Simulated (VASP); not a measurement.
# Initial- and final-state core-level shifts of FeC17, part 2 of 4

Wanted: the chemical shifts that photoemission would resolve in FeC17.

VASP 6.6.1, plane waves and PAW; the level of theory is named at each step.

So far: The structure; Relaxation.

### 2. Relaxation (continued)

Level of this step: PBEsol, spin-polarised from a ferromagnetic start; plane waves and PAW (Fe, C) (VASP).

Parts of OUTCAR (step 2):

```text
ion  position               nearest neighbor table
   1  0.777  0.888  0.522-   5 1.55  16 1.56   9 1.57  13 2.51  17 2.52   4 2.52   6 2.52   7 2.54
                             8 2.56
   2  0.221  0.107  0.482-   6 1.38  17 1.45  10 1.46
   3  0.225  0.777  0.482-   4 1.42  12 1.45   6 1.47
   4  0.446  0.889  0.482-   9 1.41  18 1.41   3 1.42   1 2.52
   5  0.890  0.113  0.482-  17 1.39   7 1.43   1 1.55
   6  0.110  0.891  0.482-   2 1.38  16 1.43   3 1.47   1 2.52
   7  0.776  0.222  0.481-  18 1.40   5 1.43  15 1.43   1 2.54
   8  0.776  0.552  0.481-  15 1.40  14 1.42  16 1.43   1 2.56
   9  0.551  0.775  0.481-  13 1.38   4 1.41   1 1.57
  10  0.448  0.224  0.481-  14 1.43  18 1.44   2 1.46
  11  0.218  0.439  0.481-  17 1.41  12 1.42  13 1.48
  12  0.108  0.550  0.481-  15 1.42  11 1.42   3 1.45
  13  0.448  0.559  0.480-   9 1.38  14 1.40  11 1.48   1 2.51
  14  0.554  0.447  0.480-  13 1.40   8 1.42  10 1.43
  15  0.887  0.444  0.480-   8 1.40  12 1.42   7 1.43
  16  0.888  0.775  0.480-   6 1.43   8 1.43   1 1.56
  17  0.106  0.219  0.479-   5 1.39  11 1.41   2 1.45   1 2.52
  18  0.558  0.109  0.478-   7 1.40   4 1.41  10 1.44

  LATTYP: Found a hexagonal cell.
 ALAT       =     7.4010000000
 C/A-ratio  =     1.9773878243

 Subroutine GETGRP returns: Found  1 space group operations
 (whereof  1 operations were pure point group operations)

The static configuration has the point symmetry C_1 .

 Found      5 irreducible k-points:

   k-points           NKPTS =      5   k-points in BZ     NKDIM =      5   number of bands    NBANDS=     69

   dimension x,y,z NGX =    36 NGY =   36 NGZ =   72
   dimension x,y,z NGXF=    72 NGYF=   72 NGZF=  144

   ENCUT  =  400.0 eV  29.40 Ry    5.42 a.u.  12.07 12.07 23.87*2*pi/ulx,y,z

   NELECT =      76.0000    total number of electrons

 k-points in reciprocal lattice and weights: Automatic mesh
   0.00000000  0.00000000  0.00000000       0.111
   0.33333333  0.00000000  0.00000000       0.222
   0.00000000  0.33333333  0.00000000       0.222
  -0.33333333  0.33333333  0.00000000       0.222
   0.33333333  0.33333333  0.00000000       0.222

 average (electrostatic) potential at core
       1 -50.6624       2 -57.4715       3 -57.3422       4 -57.2675       5 -57.0924
       6 -57.2688       7 -57.2670       8 -57.2659       9 -57.0934      10 -57.3766
      11 -57.3427      12 -57.1524      13 -57.2675      14 -57.4697      15 -57.3428
      16 -57.0934      17 -57.2687      18 -57.4709

 E-fermi :  -1.7867

 spin component 1
 k-point     1 :       0.0000    0.0000    0.0000
  band No.  band energies     occupation
    ...
     34      -4.7069      1.00000
     35      -2.9955      1.00000
     36      -2.9952      1.00000
     37      -2.4215      1.00000
     38      -1.7868      0.50071
     39      -1.1761      0.00000
     40      -1.1734      0.00000
     41      -0.5700      0.00000
     42       0.5687      0.00000
     43       0.5717      0.00000
    ...

 k-point     2 :       0.3333    0.0000    0.0000
  band No.  band energies     occupation
    ...
     34      -4.4073      1.00000
     35      -3.7567      1.00000
     36      -3.5427      1.00000
     37      -2.3842      1.00000
     38      -2.2305      1.00000
     39      -1.6363      0.01670
     40      -0.0956      0.00000
     41      -0.0519      0.00000
     42       0.3043      0.00000
     43       0.4810      0.00000
    ...

 k-point     3 :       0.0000    0.3333    0.0000
  band No.  band energies     occupation
    ...
     34      -4.4081      1.00000
     35      -3.7563      1.00000
     36      -3.5426      1.00000
     37      -2.3845      1.00000
     38      -2.2310      1.00000
     39      -1.6367      0.01694
     40      -0.0997      0.00000
     41      -0.0497      0.00000
     42       0.3039      0.00000
     43       0.4829      0.00000
    ...

 k-point     4 :      -0.3333    0.3333    0.0000
  band No.  band energies     occupation
    ...
     34      -4.4077      1.00000
     35      -3.7566      1.00000
     36      -3.5426      1.00000
     37      -2.3837      1.00000
     38      -2.2311      1.00000
     39      -1.6362      0.01662
     40      -0.0956      0.00000
     41      -0.0522      0.00000
     42       0.3047      0.00000
     43       0.4813      0.00000
    ...

 k-point     5 :       0.3333    0.3333    0.0000
  band No.  band energies     occupation
    ...
     34      -4.0337      1.00000
     35      -3.9978      1.00000
     36      -3.5923      1.00000
     37      -2.3067      1.00000
     38      -2.1717      1.00000
     39      -1.7271      0.19979
     40      -0.6096      0.00000
     41      -0.1765      0.00000
     42       0.2022      0.00000
     43       0.2934      0.00000
    ...

 spin component 2
 k-point     1 :       0.0000    0.0000    0.0000
  band No.  band energies     occupation
    ...
     34      -4.7069      1.00000
     35      -2.9955      1.00000
     36      -2.9952      1.00000
     37      -2.4214      1.00000
     38      -1.7868      0.50039
     39      -1.1761      0.00000
     40      -1.1734      0.00000
     41      -0.5697      0.00000
     42       0.5687      0.00000
     43       0.5718      0.00000
    ...

  energy-cutoff  :      400.00
  volume of cell :      694.21
      direct lattice vectors                 reciprocal lattice vectors
     7.401000000  0.000000000  0.000000000     0.135116876  0.078009765  0.000000000
    -3.700500000  6.409454013  0.000000000     0.000000000  0.156019530  0.000000000
     0.000000000  0.000000000 14.634647287     0.000000000  0.000000000  0.068330994

 POSITION                                       TOTAL-FORCE (eV/Angst)
 -----------------------------------------------------------------------------------
      2.46538      5.69053      8.08733         0.001143     -0.011733     -0.021070
      1.23447      0.70584      6.98192        -0.007238      0.007794     -0.023691
     -1.23536      4.97447      6.92083        -0.011278      0.008076      0.001395
     -0.01656      5.68940      7.00518         0.026408      0.001079     -0.016757
      6.16568      0.78592      7.20344         0.019345     -0.006059     -0.003540
     -2.45492      5.68905      7.00123        -0.011911     -0.000747      0.020387
      4.92508      1.42981      7.00463         0.001906     -0.007282     -0.011145
      3.70585      3.54120      7.00004        -0.016980      0.018736      0.009440
      1.16255      4.93822      7.20218         0.011383     -0.003179      0.006576
      2.46527      1.41648      6.92488        -0.000882      0.004628      0.009537
     -0.00327      2.84355      6.92193        -0.033897     -0.026734     -0.024045
     -1.23489      3.55327      6.91207        -0.015205      0.002106      0.020443
      1.22496      3.54181      7.00103         0.011631      0.018252      0.012584
      2.46524      2.83787      6.97864         0.000008      0.002075      0.008147
      4.93425      2.84291      6.92005         0.032994      0.000436      0.002971
      3.76708      4.93767      7.20110         0.011726      0.010514     -0.008635
      0.00548      1.43002      7.00250        -0.004806     -0.016078      0.019937
      3.69610      0.70612      6.98312        -0.014346     -0.001886     -0.002532
 -----------------------------------------------------------------------------------
    total drift:                               -0.008285     -0.015312     -0.038037

  FREE ENERGIE OF THE ION-ELECTRON SYSTEM (eV)
  ---------------------------------------------------
  free  energy   TOTEN  =      -167.2323553551 eV

  energy  without entropy=     -167.2133814947  energy(sigma->0) =     -167.22286842

 reached required accuracy - stopping structural energy minimisation

 total charge
# of ion       s       p       d       tot
------------------------------------------
    1        0.635   0.509   6.878   8.022
    2        0.864   1.773   0.000   2.637
    3        0.867   1.789   0.000   2.656
    4        0.864   1.798   0.000   2.662
    5        0.882   1.710   0.000   2.592
    6        0.864   1.797   0.000   2.662
    7        0.864   1.798   0.000   2.662
    8        0.864   1.798   0.000   2.662
    9        0.882   1.710   0.000   2.592
   10        0.862   1.793   0.000   2.655
   11        0.867   1.789   0.000   2.656
   12        0.859   1.803   0.000   2.662
   13        0.864   1.798   0.000   2.662
   14        0.864   1.774   0.000   2.638
   15        0.867   1.789   0.000   2.656
   16        0.882   1.710   0.000   2.592
   17        0.864   1.797   0.000   2.661
   18        0.864   1.773   0.000   2.638
--------------------------------------------------
tot         15.381  30.708   6.878  52.966

 magnetization (x)
# of ion       s       p       d       tot
------------------------------------------
    1        0.000   0.000   0.000   0.000
    2       -0.000  -0.000   0.000  -0.000
    3       -0.000  -0.000   0.000  -0.000
    4        0.000   0.000   0.000   0.000
    5       -0.000   0.000   0.000   0.000
    6        0.000   0.000   0.000   0.000
    7        0.000   0.000   0.000   0.000
    8        0.000   0.000   0.000   0.000
    9       -0.000   0.000   0.000  -0.000
   10        0.000   0.000   0.000   0.000
   11       -0.000  -0.000   0.000  -0.000
   12        0.000  -0.000   0.000   0.000
   13        0.000   0.000   0.000   0.000
   14       -0.000  -0.000   0.000  -0.000
   15       -0.000  -0.000   0.000  -0.000
   16       -0.000   0.000   0.000  -0.000
   17        0.000   0.000   0.000   0.000
   18       -0.000  -0.000   0.000  -0.000
--------------------------------------------------
tot          0.000   0.000   0.000   0.000

[... 4 further parts left out ...]
```

The moments of the start collapse, so the state is non-magnetic; other starts or orders were not tried. The PAW data sets were made with PBE, which is usual practice but a small mismatch for other functionals.

Relaxation path:

```tsv
step	energy less that of the first step (eV)	largest force (eV/Å)
1	0.0000	9.2670
2	4.8704	12.8539
3	-1.7809	2.2374
4	-1.7929	1.7539
5	-1.5603	3.8156
6	-1.9776	1.0187
7	-2.1230	0.9913
8	-2.1243	1.1044
9	-2.2361	0.8641
10	-2.2805	0.7480
11	-2.3485	0.7225
12	-2.3496	0.8049
13	-2.4069	0.6013
14	-2.4178	0.6804
15	-2.4555	0.5017
16	-2.4565	0.4963
17	-2.4820	0.1814
18	-2.4821	0.1890
19	-2.4854	0.1215
20	-2.4854	0.0975
21	-2.4859	0.0756
22	-2.4860	0.0494
```

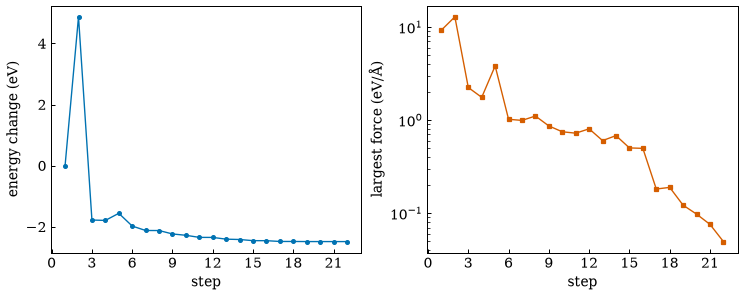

Energy and largest force along the relaxation.

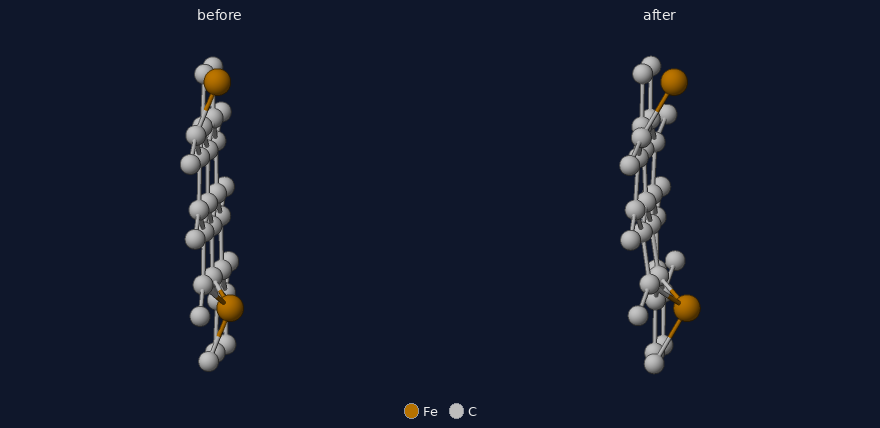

The structure before and after the relaxation, drawn at the same scale.

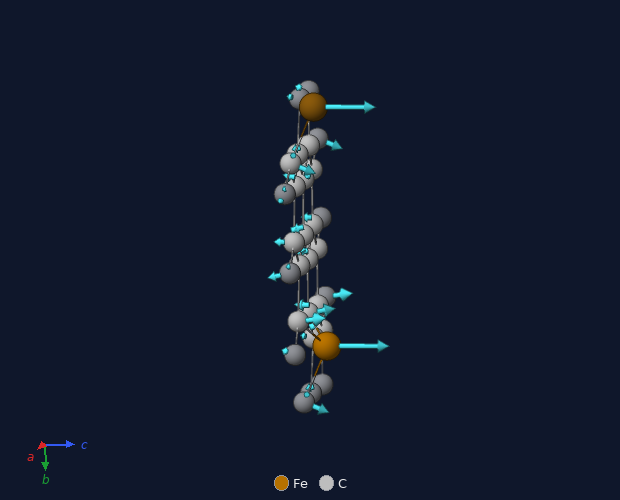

Displacements in the relaxation, exaggerated; the longest in the cell stands for 0.45 Å. Some periodic images of atoms are drawn too.

The atoms that moved most (Å):

```tsv
atom	dx	dy	dz	length
Fe1	0.000	-0.003	0.453	0.453
C16	0.065	-0.030	0.182	0.196
C9	-0.048	-0.027	0.165	0.174
C5	-0.001	0.061	0.152	0.163
C3	-0.024	-0.003	-0.139	0.141
C12	0.004	0.027	-0.122	0.125
C11	0.010	0.029	-0.114	0.118
C10	-0.023	-0.019	-0.111	0.115
```

The relaxed structure:

```xyz
18
Lattice="7.4010 0.0000 0.0000 -3.7005 6.4095 0.0000 0.0000 0.0000 14.6346" Properties=species:S:1:pos:R:3
Fe    2.4654    5.6905    8.0873
C     1.2345    0.7058    6.9819
C    -1.2354    4.9745    6.9208
C    -0.0166    5.6894    7.0052
C     6.1657    0.7859    7.2034
C    -2.4549    5.6890    7.0012
C     4.9251    1.4298    7.0046
C     3.7058    3.5412    7.0000
C     1.1625    4.9382    7.2022
C     2.4653    1.4165    6.9249
C    -0.0033    2.8435    6.9219
C    -1.2349    3.5533    6.9121
C     1.2250    3.5418    7.0010
C     2.4652    2.8379    6.9786
C     4.9343    2.8429    6.9201
C     3.7671    4.9377    7.2011
C     0.0055    1.4300    7.0025
C     3.6961    0.7061    6.9831
```

This step gave:

| Item | Value |
| --- | --- |
| free energy (TOTEN) | -167.2324 eV |
| energy at zero smearing | -167.2229 eV |
| Fermi energy | -1.787 eV |

The spin moment in the PAW sphere vanishes on all atoms.

At PBEsol, with these data sets, the largest force is down to 0.049 eV/Å.

Wall times in the study that this comes from, which may hold more runs than are used here (VASP, PBEsol, spin-polarised, FeC17, 18 atoms, k-mesh 3×3×1, cutoff 400 eV), all on 8 MPI ranks of Intel Xeon 6975P-C (Granite Rapids), shared host:

| run | runs | wall time |
| --- | --- | --- |
| relaxation of atoms | 1 | 3.5 min |
| SCF | 1 | 26 s |
| SCF, with a core hole | 3 | 26 to 27 s each |

[end of part 2 of 4]

[Lines on the potential files, build, host, timing and source positions are cut from VASP's logs without a mark.]

[Logs are printed without paths, hosts, clocks, repeated set-up lines and the standing remarks that a program may print on its own settings, such as how far it seeks lower states.]

[Hosts, paths, dates, database ids (printed as entryN), source tags and the programs' standing remarks are cut or masked in the printed files.]
